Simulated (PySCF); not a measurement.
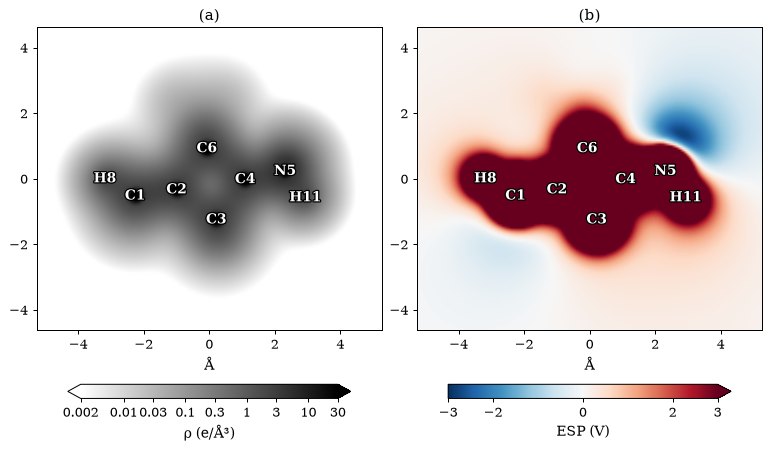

The picture shows: C$_{6}$H$_{8}$N (doublet). (a) total electron density; (b) electrostatic potential on the plane of atoms C1, C2 and C3.

Geometry: GFN2-xTB.

These are results of UKS B3LYP, pcH-1 on C H N, non-relativistic, mean-field spin-orbit, GIAO in PySCF, not measurements.

Input

```
{"job": {"kind": "epr", "basis": "pcH-1"}, "charge": 0, "multiplicity": 2}
C     -0.644156     1.628803    -1.639145
C     -0.536799     0.603370    -0.884241
C     -1.526383    -0.356133    -0.245050
C     -0.357523    -1.083999     0.383732
N     -0.182481    -2.058347     1.143898
C      0.659148    -0.164275    -0.239008
C      1.518441     0.632635     0.724510
H     -0.062443     2.365015    -2.135988
H     -2.210319     0.109778     0.465644
H     -2.106359    -0.949038    -0.953203
H     -1.028440    -2.535358     1.450532
H      1.280685    -0.657192    -0.989577
H      2.137627     1.344714     0.183969
H      2.158480    -0.049021     1.280443
H      0.896110     1.177039     1.431572
```

Run with:

```sh
OMP_NUM_THREADS=1 python probes_run.py task.json out
```

**Interpret the plot.**

The plane passes through C, N and H nuclei.
C–N (1.25 Å): ρ is about 2.9 e/Å³ halfway.
C–C (1.28 Å): ρ is about 2.5 e/Å³ halfway.
N–H (1.02 Å): ρ is about 2.8 e/Å³ halfway.
C–H (1.06 Å): the density is about 2.1 e/Å³ at the midpoint.
Outside the dense part of the molecule the potential is most negative (−2.8 V) near N5.

Run time: the PySCF run behind this (15 atoms in its input) took 47 s of wall time on one thread of Arm Neoverse V2, with a peak memory of 1 GiB. The host was shared with other jobs, which can slow a run.
